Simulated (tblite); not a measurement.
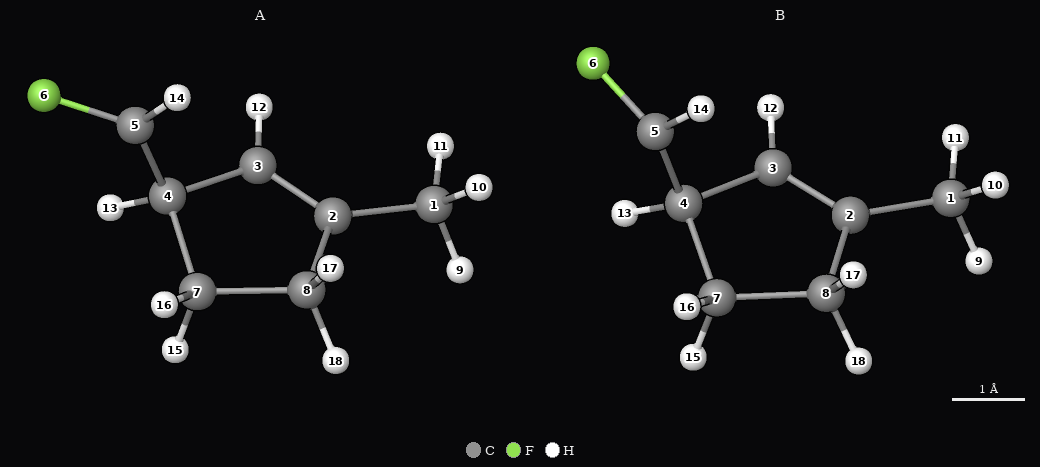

Two geometries of C$_{7}$H$_{10}$F (multiplicity 2), drawn at one scale. One is the start of a relaxation, the other its converged end. The picture is a ball-and-stick view, seen at a tilt.

Computed with GFN2-xTB geometry optimisation, gas phase in tblite 0.8.0. 

Which one is relaxed?

Structure B is the relaxed one. After 79 geometry steps the energy has fallen by 0.084 eV. The atom that moves furthest after the best rigid fit is F6 (0.74 Å). By element the largest moves are F 0.74 Å, H 0.16 Å, C 0.12 Å. Among the contacts that change: C7–H16 1.110 → 1.088 Å, C3–C4 1.494 → 1.516 Å, C4–C5 1.494 → 1.477 Å, C1–H11 1.098 → 1.087 Å. Among the angles between lasting bonds that change: C3–C4–C5 111.9° → 108.0°, C4–C5–F6 121.5° → 117.8°, C4–C5–H14 126.1° → 123.3°. The run took 0.49 s on 1 thread of Arm Neoverse V1 (shared host).
